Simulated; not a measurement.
**(AlN)2(ZnO)2 [0001] superlattice, started as wurtzite: phonon inputs changed**

Aim: a phonon run on (AlN)2(ZnO)2 [0001] superlattice, started as wurtzite at the usual settings, then tests of other inputs against it.

Method: DFT LDA, scalar-relativistic, plane waves, PAW.

The structure was built from a prototype and need not be the compound's stable phase.

**1. The starting structure**

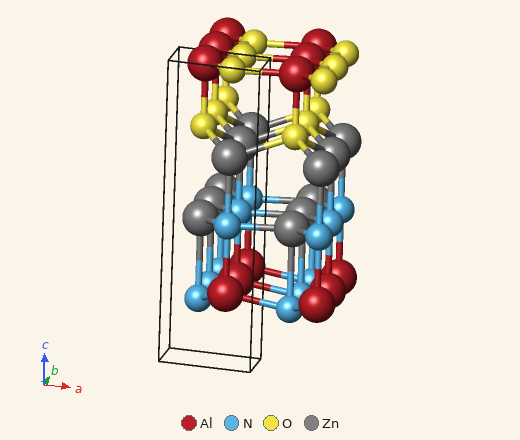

The starting structure, seen slightly off an axis (aluminium red, nitrogen blue, oxygen yellow, zinc grey). 2×3×1 cells are drawn.

Coordinates:

```cif
data_structure
_symmetry_space_group_name_H-M 'P3m1'
_symmetry_Int_Tables_number 156
_cell_length_a 3.2711
_cell_length_b 3.2711
_cell_length_c 8.8268
_cell_angle_alpha 90.000
_cell_angle_beta 90.000
_cell_angle_gamma 120.000
_cell_volume 81.79
loop_
_atom_site_label
_atom_site_type_symbol
_atom_site_symmetry_multiplicity
_atom_site_Wyckoff_symbol
_atom_site_fract_x
_atom_site_fract_y
_atom_site_fract_z
_atom_site_occupancy
Al1 Al 1 b 0.33333 0.66667 0.97354 1
Al2 Al 1 c 0.66667 0.33333 0.23503 1
N1 N 1 b 0.33333 0.66667 0.19255 1
N2 N 1 c 0.66667 0.33333 0.45994 1
O1 O 1 b 0.33333 0.66667 0.76510 1
O2 O 1 c 0.66667 0.33333 0.97783 1
Zn1 Zn 1 b 0.33333 0.66667 0.45915 1
Zn2 Zn 1 c 0.66667 0.33333 0.68686 1
```

**2. Modes at Γ**

The cell comes from relaxations at this level that are not shown. The zone centre is the only wavevector solved here; it holds the modes that light can see, as far as symmetry allows. The response to a homogeneous field gives the Born charges and the dielectric tensor, and its change with displacement the Raman tensors.

File input.yaml:

```yaml
crystal:
  lattice:
    - [3.2710802479, 0.0, 0.0]
    - [-1.635540124, 2.8328385925, 0.0]
    - [0.0, 0.0, 8.8267919298]
  atoms:
    - { symbol: Al, position: [0.3333333333, 0.6666666667, -0.0264631935] }
    - { symbol: Al, position: [0.6666666667, 0.3333333333, 0.2350266472] }
    - { symbol: "N", position: [0.3333333333, 0.6666666667, 0.1925500249] }
    - { symbol: "N", position: [0.6666666667, 0.3333333333, 0.4599376744] }
    - { symbol: O, position: [0.3333333333, 0.6666666667, 0.7650982533] }
    - { symbol: O, position: [0.6666666667, 0.3333333333, 0.9778311804] }
    - { symbol: Zn, position: [0.3333333333, 0.6666666667, 0.4591549963] }
    - { symbol: Zn, position: [0.6666666667, 0.3333333333, 0.6868644168] }
kpoints:
  mp_grid: { grid: [9, 9, 4] }
hamiltonian:
  xc: lda
scf:
  occupations: { method: fixed }
output:
  eigenvalues: true
phonons:
  method: dfpt
  dielectric: true
  rigid_motions: translations
  raman: true
```

Started as:

```bash
$ dft run input.yaml --threads 8 --pin off --max-ram 14336MiB --backend cpu --events-out ev --progress --plain --runs-dir out
```

Numbers of over 12 decimals in the logs are rounded to 6 here.

The log of the run:

```text
Engine: dft, x86_64-unknown-linux-gnu
Pseudopotentials: kind: paw
Pseudopotential: Al, paw, valence charge 3, recommended cutoff 420 eV (normal), Al.paw
Pseudopotential: N, paw, valence charge 5, recommended cutoff 420 eV (normal), N.paw
Pseudopotential: O, paw, valence charge 6, recommended cutoff 420 eV (normal), O.paw
Pseudopotential: Zn, paw, valence charge 12, recommended cutoff 420 eV (normal), Zn.paw
Functional definition: SPW92
  exchange = slater_x
  correlation = pw_c
Crystal: 8 atoms, lattice volume = 81.793 Å³
Basis set: ecut = 420 eV, 1625 PW (Γ), exchange–correlation on 48×48×120 points (8 copies of the dense FFT grid, shifted against one another)
Bands: 34, of which v1, the nominal top of the filled ones, is band 26 counted from 1 (25 counted from 0)
Symmetry: 6 space group operations
k-points: 95 of 324 (irreducible under 2 space group operations, time reversal used)
Non-local potential: Al, projectors of the file, l = 0: 2, l = 1: 2, l = 2: 1
Non-local potential: N, projectors of the file, l = 0: 2, l = 1: 2, l = 2: 1
Non-local potential: O, projectors of the file, l = 0: 2, l = 1: 2, l = 2: 1
Non-local potential: Zn, projectors of the file, l = 0: 2, l = 1: 2, l = 2: 3, l = 3: 1
PAW form: soft (Blöchl's): semilocal exchange-correlation on the pseudo side does not see the compensation charge
PAW frozen core: Al, regenerated for the run's functional, and the local potential with it (the file was generated under x = pbe(κ = 0.804, μ = 0.219515), c = pbe(β = 0.066725))
PAW frozen core: N, regenerated for the run's functional, and the local potential with it (the file was generated under x = pbe(κ = 0.804, μ = 0.219515), c = pbe(β = 0.066725))
PAW frozen core: O, regenerated for the run's functional, and the local potential with it (the file was generated under x = pbe(κ = 0.804, μ = 0.219515), c = pbe(β = 0.066725))
PAW frozen core: Zn, regenerated for the run's functional, and the local potential with it (the file was generated under x = pbe(κ = 0.804, μ = 0.219515), c = pbe(β = 0.066725))
PAW one-centre angular grid: Al, 110 points (default); XC on 64 Gauss nodes
PAW one-centre angular grid: N, 110 points (default); XC on 64 Gauss nodes
PAW one-centre angular grid: O, 110 points (default); XC on 64 Gauss nodes
PAW one-centre angular grid: Zn, 590 points (default); XC on 64 Gauss nodes
Initial density: superposition of atomic densities (neutral atoms: chi_scale 0, normalization atom), corrected by the library's trained network
Initial wavefunctions: pseudopotential atomic-orbital guess
Functional: x = slater, c = lda
SCF iter   1: F=—  HF=-9383.297099 eV  |F-HF|=—  |Δ(HF+E_count)|=         —  Δρ=1.36e-2  dr2=1.47e-1  ethr=1.77e-3  ⟨swp⟩=4.6  Hψ=12643  notcnv=0  defer=561
preconditioner: auto → Resta (q_TF=auto, 2.530 Å⁻¹)  ε∞=6.0  [insulator: Δε(μ)=0.771 eV  Ē_g=13.284 eV  n_scr=24 (ndim 8)  ℏωp=29.6 eV  f_vac=0.002  ε∞_Penn≈6.0]
SCF iter   2: F=—  HF=-9383.257528 eV  |F-HF|=—  |Δ(HF+E_count)|=   3.96e-2  Δρ=3.74e-3  dr2=8.62e-3  ethr=2.83e-4  ⟨swp⟩=2.3  Hψ=6305  notcnv=0  defer=569
SCF iter   3: F=—  HF=-9383.255220 eV  |F-HF|=—  |Δ(HF+E_count)|=   2.31e-3  Δρ=1.92e-3  dr2=2.80e-3  ethr=1.66e-5  ⟨swp⟩=3.0  Hψ=5483  notcnv=0  defer=570
SCF iter   4: F=—  HF=-9383.254378 eV  |F-HF|=—  |Δ(HF+E_count)|=   8.42e-4  Δρ=6.91e-4  dr2=3.37e-4  ethr=5.39e-6  ⟨swp⟩=2.3  Hψ=4949  notcnv=0  defer=570
SCF iter   5: F=—  HF=-9383.254250 eV  |F-HF|=—  |Δ(HF+E_count)|=   1.28e-4  Δρ=1.84e-4  dr2=3.46e-5  ethr=6.49e-7  ⟨swp⟩=2.0  Hψ=5066  notcnv=0  defer=527
SCF iter   6: F=—  HF=-9383.254244 eV  |F-HF|=—  |Δ(HF+E_count)|=   6.41e-6  Δρ=1.46e-4  dr2=1.32e-5  ethr=6.65e-8  ⟨swp⟩=2.0  Hψ=4989  notcnv=0  defer=315
SCF iter   7: F=—  HF=-9383.254240 eV  |F-HF|=—  |Δ(HF+E_count)|=   3.99e-6  Δρ=3.22e-5  dr2=7.34e-7  ethr=2.55e-8  ⟨swp⟩=2.0  Hψ=4922  notcnv=0  defer=308
SCF iter   8: F=—  HF=-9383.254240 eV  |F-HF|=—  |Δ(HF+E_count)|=   3.69e-7  Δρ=1.37e-5  dr2=1.66e-7  ethr=1.41e-9  ⟨swp⟩=2.0  Hψ=5394  notcnv=0  defer=308
SCF iter   9: F=—  HF=-9383.254240 eV  |F-HF|=—  |Δ(HF+E_count)|=   1.27e-8  Δρ=8.55e-6  dr2=4.97e-8  ethr=3.19e-10  ⟨swp⟩=2.0  Hψ=4923  notcnv=0  defer=308
SCF iter  10: F=—  HF=-9383.254240 eV  |F-HF|=—  |Δ(HF+E_count)|=   3.28e-9  Δρ=5.89e-6  dr2=2.13e-8  ethr=9.56e-11  ⟨swp⟩=2.0  Hψ=4962  notcnv=0  defer=308
[...]
SCF iter  13: F=-9383.254240 eV  HF=-9383.254240 eV  |F-HF|=1.27e-11  |Δ(HF+E_count)|=  4.73e-11  Δρ=2.45e-7  dr2=3.87e-11  ethr=1.00e-12  ⟨swp⟩=12.5  Hψ=20879  notcnv=0
SCF 1 converged in 13 iterations: F = -9383.254240 eV  dr2 = 3.87e-11
  greatest PAW one-centre occupation: 0.986 electrons in one spin orbital (limit 2), on the Zn atom at site 7 (counted from 0), in its partial waves of l = 2
NSCF: frozen V_eff on 4 k-points
DFPT response loops at Γ: preconditioner auto → Resta (q_TF=auto, 2.530 Å⁻¹)  ε∞=9.3 (no band partly filled); β = 1.00, the filter's whole step (`scf.mixing.beta` (0.50) is not read by the response loops at its default; to damp them type it under 1.00, their step now; it binds the ground state too); Broyden in place of MSR1
── the response to a field inside a basis, on 16×16×6 k-points: an SCF that follows is theirs, and a resumed run solves both again ──
Bands: 27, of which v1, the nominal top of the filled ones, is band 26 counted from 1 (25 counted from 0)
k-points: 408
Initial density: handed on by an earlier stage of this run
Initial wavefunctions: pseudopotential atomic-orbital guess (no wavefunctions were taken with the density)
Eigensolver: Dense (408 Hₖ)
SCF iter   1: F=—  HF=-9383.221151 eV  |F-HF|=—  |Δ(HF+E_count)|=         —  Δρ=5.50e-4  dr2=5.63e-5  ethr=1.00e-1
preconditioner: auto → Resta (q_TF=auto, 2.530 Å⁻¹)  ε∞=8.9  [insulator: Δε(μ)=0.740 eV  Ē_g=10.553 eV  n_scr=24 (ndim 8)  ℏωp=29.6 eV  f_vac=0.001  ε∞_Penn≈8.9]
SCF iter   2: F=—  HF=-9383.221137 eV  |F-HF|=—  |Δ(HF+E_count)|=   1.47e-5  Δρ=2.42e-4  dr2=1.35e-5  ethr=1.08e-7
SCF iter   3: F=—  HF=-9383.221134 eV  |F-HF|=—  |Δ(HF+E_count)|=   2.58e-6  Δρ=9.24e-5  dr2=2.05e-6  ethr=2.60e-8
SCF iter   4: F=—  HF=-9383.221134 eV  |F-HF|=—  |Δ(HF+E_count)|=   5.24e-7  Δρ=2.15e-5  dr2=1.96e-7  ethr=3.94e-9
SCF iter   5: F=—  HF=-9383.221134 eV  |F-HF|=—  |Δ(HF+E_count)|=   1.11e-7  Δρ=5.64e-6  dr2=1.77e-8  ethr=3.77e-10
SCF iter   6: F=—  HF=-9383.221134 eV  |F-HF|=—  |Δ(HF+E_count)|=   3.95e-9  Δρ=2.72e-6  dr2=6.67e-9  ethr=3.40e-11
SCF iter   7: F=—  HF=-9383.221134 eV  |F-HF|=—  |Δ(HF+E_count)|=   1.32e-9  Δρ=8.38e-7  dr2=7.79e-10  ethr=1.28e-11
[...]
k-point 2: bands = [... 22 lower, 7.2580, 7.2580, 9.9294, 9.9294, 11.4670, 12.2511, 14.1758, 14.3695, ... 4 higher]
  k-point 94: bands = [... 22 lower, 6.3866, 7.2408, 7.3597, 8.0927, 13.5242, 14.2578, 14.9846, 16.3283, ... 4 higher]
--- Phonons (Γ-DFPT): 16 representative perturbations + reference, on 95 of 324 k-points (Σ response iterations 58) ---
  k mesh reduced under 2 symmetry operations, with k and −k counted as one. Each operation leaves every solved perturbation unchanged. A smaller set is not considered because the run solves the response to a homogeneous field
  ASR residual: 2.668e-4 → 0.000e0 eV/Å²; symmetrization residual: 1.777e-5 eV/Å²
  ASR residual per site (eV/Å²): 2.54e-5 3.39e-5 8.47e-5 3.37e-5 2.67e-4 1.81e-4 4.51e-5 2.96e-5
  Γ frequencies (cm⁻¹): 0.00 0.00 0.00 107.30 107.30 154.42 157.18 157.18 224.84 262.94 262.94 310.53 382.56 382.56 482.55 533.26 533.26 571.33 616.72 616.72 622.55 622.55 685.56 701.19
  ε∞ (high-frequency dielectric tensor):
        5.003737    -0.000000     0.000000
       -0.000000     5.003737    -0.000000
        0.000000    -0.000000     4.798392
  ε⁰ (static dielectric tensor: ions relaxed, cell fixed):
        9.775704    -0.000000     0.000000
       -0.000000     9.775704    -0.000000
        0.000000    -0.000000    22.803511
  ε⁰ − ε∞ (ionic part):
        4.771967    -0.000000     0.000000
       -0.000000     4.771967    -0.000000
        0.000000    -0.000000    18.005120
  softest optical mode at Γ: 107.30 cm⁻¹; the repairs (sum rule, projections) moved no ω² at Γ by more than (3.58 cm⁻¹)²
  Born effective charges Z* (e; rows j = field, columns β = displacement):
    site 0:
         2.65192   -0.00000    0.00000
        -0.00000    2.65192   -0.00000
        -0.00000   -0.00000    3.61862
    site 1:
         2.50431   -0.00000    0.00000
        -0.00000    2.50431   -0.00000
         0.00000   -0.00000    2.90072
    site 2:
        -2.49601    0.00000   -0.00000
         0.00000   -2.49601    0.00000
         0.00000    0.00000   -2.66493
    site 3:
        -2.41040    0.00000    0.00000
         0.00000   -2.41040    0.00000
        -0.00000    0.00000   -2.25286
    site 4:
        -2.04396    0.00000    0.00000
         0.00000   -2.04396    0.00000
        -0.00000    0.00000   -2.70981
    site 5:
        -2.14308    0.00000    0.00000
         0.00000   -2.14308    0.00000
         0.00000    0.00000   -2.57515
    site 6:
         1.96690   -0.00000   -0.00000
        -0.00000    1.96690   -0.00000
         0.00000   -0.00000    1.31172
    site 7:
         1.97033   -0.00000   -0.00000
        -0.00000    1.97033   -0.00000
        -0.00000   -0.00000    2.37169
  Z* charge neutrality: 7.849e-3 e pre-enforcement
  solved inside a basis spanned on kpoints, on 16×16×6 k-points transformed towards the longest dipole: ε∞ is read to err by 2.5e-2, Z* by 3.2e-2 e (field_mesh: kpoints solves on kpoints); Z* is corrected for what the basis lacks
  Raman tensors (in the event stream and the table raman_tensors.tsv): an entry may err by 1.9e0 Å², one of the second-order susceptibility by 4.1e0 pm/V (basis, points and sum rule); their sum over the sites missed zero by 1.365e-4 Å² ahead of its enforcement
  optical modes at Γ without the LO–TO term, one row a degenerate level:
      ω (cm⁻¹)  modes    IR ((D/Å)²/amu)  static Raman (Å⁴/amu)  depolarisation
        107.30      2             0.1342                 1.1450           0.750
        154.42      1             9.0066                16.1294           0.159
        157.18      2             0.1663                 3.2024           0.750
        224.84      1             5.8397                 3.7830           0.142
        262.94      2             0.0861                 2.3668           0.750
        310.53      1             3.7327               378.6475           0.064
        382.56      2            18.9700                 9.8642           0.750
        482.55      1            29.4919               124.5837           0.053
        533.26      2            27.1315                 0.2563           0.750
        571.33      1             4.5760               291.5130           0.015
        616.72      2            17.6988               772.3825           0.750
        622.55      2            28.9917                11.1337           0.750
        685.56      1             5.2474               100.5193           0.040
        701.19      1             3.2973              1114.3842           0.031
  optical modes at Γ + LO–TO along q̂ = [1.0000, 0.0000, 0.0000]:
      ω (cm⁻¹)  modes    IR ((D/Å)²/amu)  static Raman (Å⁴/amu)  depolarisation
        107.30      1             0.0671                 0.5725           0.750
        108.12      1             0.0169                 0.2399           0.750
        154.42      1             9.0066                16.1294           0.159
        157.18      1             0.0831                 1.6012           0.750
        157.87      1             0.0208                 2.0073           0.750
        224.84      1             5.8397                 3.7830           0.142
        262.94      1             0.0431                 1.1834           0.750
        263.12      1             0.0079                 1.4604           0.750
        310.53      1             3.7327               378.6475           0.064
        382.56      1             9.4850                 4.9321           0.750
        411.25      1             1.8580                29.8810           0.750
        482.55      1            29.4919               124.5837           0.053
        533.26      1            13.5658                 0.1282           0.750
        560.04      1             1.7697                50.6072           0.750
        571.33      1             4.5760               291.5130           0.015
        616.72      1             8.8494               386.1912           0.750
        618.93      1             0.0193               253.1725           0.750
        622.55      1            14.4958                 5.5668           0.750
        685.56      1             5.2474               100.5193           0.040
        701.19      1             3.2973              1114.3842           0.031
        758.34      1            42.8968               326.3327           0.750
  optical modes at Γ + LO–TO along q̂ = [0.0000, 1.0000, 0.0000]:
      ω (cm⁻¹)  modes    IR ((D/Å)²/amu)  static Raman (Å⁴/amu)  depolarisation
        107.30      1             0.0671                 0.5725           0.750
        108.12      1             0.0169                 0.2399           0.750
        154.42      1             9.0066                16.1294           0.159
        157.18      1             0.0831                 1.6012           0.750
        157.87      1             0.0208                 2.0073           0.750
[...]
optical modes at Γ + LO–TO along q̂ = [0.0000, 0.0000, 1.0000]:
      ω (cm⁻¹)  modes    IR ((D/Å)²/amu)  static Raman (Å⁴/amu)  depolarisation
[...]
187.17      1             0.3453                10.4796           0.068
        261.15      1             1.1590                44.7062           0.169
        262.94      2             0.0861                 2.3668           0.750
        332.24      1             1.4027               339.0018           0.038
        382.56      2            18.9700                 9.8642           0.750
        533.26      2            27.1315                 0.2563           0.750
        554.09      1             1.8705               536.4143           0.017
        616.72      2            17.6988               772.3825           0.750
        622.55      2            28.9917                11.1337           0.750
        631.70      1             9.6337                19.4109           0.010
        695.25      1             0.4343               346.6545           0.101
        788.19      1            46.3459              2695.1425           0.002
[key lines of the parts left out:]
SCF converged after 13 iterations
Free energy (F): -9383.254240 eV
Fermi energy:    9.929396 eV
```

Run time: 9.7 min. Hardware: 8 threads of Intel Xeon 6975P-C (Granite Rapids), shared host; peak memory 6.4 GiB; 70 min of CPU time.

Numbers from this step:

| Item | Value |
| --- | --- |
| gap on the k-mesh | 0.6895 eV |
| volume per atom | 10.22 Å³ |
| sum-rule residual before enforcement | 2.67e-4 eV/Å² |
| miss of the charge sum rule | 0.007849 e |
| estimated error of the dielectric tensor | 0.02460 |
| estimated error of the Born charges | 0.03221 e |
| point group | 3m |
| highest optical mode at the zone centre (no LO-TO term) | 701.2 cm⁻¹ |
| lowest optical zone-centre mode | 107.3 cm⁻¹ |
| mean high-frequency dielectric constant | 4.935 |
| largest Born charge (third of the trace) | 2.974 e |
| mean static dielectric constant | 14.12 |
| top of the zone-centre spectrum with the field | 788.2 cm⁻¹ |

Without the LO-TO term. Patterns of degenerate modes are one choice out of their space. Modes at Γ, with each element's share of the kinetic energy:

```
mode  frequency (cm⁻¹)  symmetry  Al %  N %  O %  Zn %
   1               0.0  acoustic    22   11   13    53
   2               0.0  acoustic    22   11   13    53
   3               0.0  acoustic    22   11   13    53
   4             107.3         E     2    8    6    83
   5             107.3         E     2    8    6    83
   6             154.4        A1     8    6   31    55
   7             157.2         E    41   12   12    35
   8             157.2         E    41   12   12    35
   9             224.8        A1     5    3   16    76
  10             262.9         E    72   13   11     4
  11             262.9         E    72   13   11     4
  12             310.5        A1    71    7   11    11
  13             382.6         E     6    0   85     9
  14             382.6         E     6    0   85     9
  15             482.6        A1    48   43   10     0
  16             533.3         E    29    1   70     0
  17             533.3         E    29    1   70     0
  18             571.3        A1     3   14   81     3
  19             616.7         E     0   84    0    15
  20             616.7         E     0   84    0    15
  21             622.5         E    28   70    2     0
  22             622.5         E    28   70    2     0
  23             685.6        A1    32   46   21     1
  24             701.2        A1    12   70   17     1
```

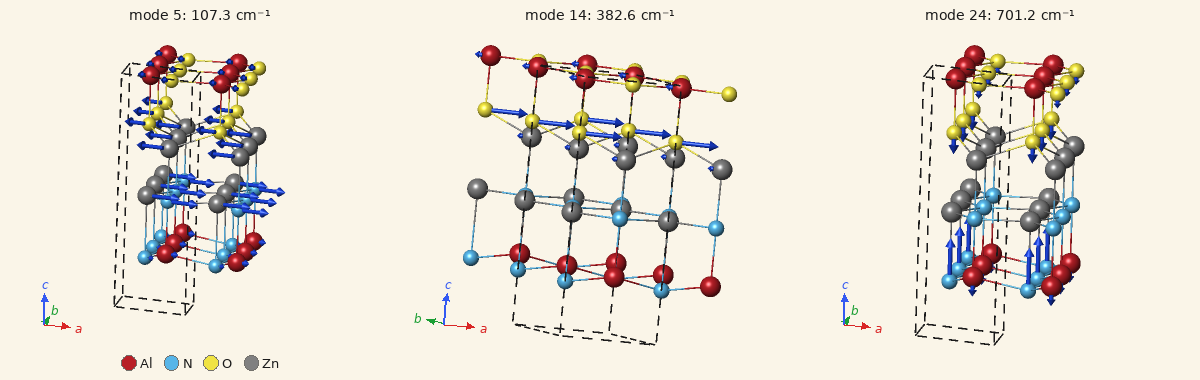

Displacement patterns of modes 5, 14 and 24 at Γ; arrows are exaggerated. 2×3×1 cells are drawn.

Before it was imposed, the acoustic sum rule was missed by 2.7e-4 eV/Å² and the charge sum rule by 0.0078 e. Small misses are needed for a sound result but don't prove that mesh and cutoff are converged. The lowest optical mode is real, 107 cm⁻¹.

The log warns of the k mesh: “the force constants stand on the 9×9×4 k-mesh, whose period is 12.74 times the interband length at k = (0.0000, 0.0000, 0.0000), direct gap 0.691 eV, under 14: take them and everything formed from them as unconverged”.

(Continued in part 2 of 2.)

[Logs are printed without paths, hosts, clocks, repeated set-up lines and the standing remarks that a program may print on its own settings, such as how far it seeks lower states.]

[Hosts, paths, dates, database ids (printed as entryN), source tags and the programs' standing remarks are cut or masked in the printed files.]
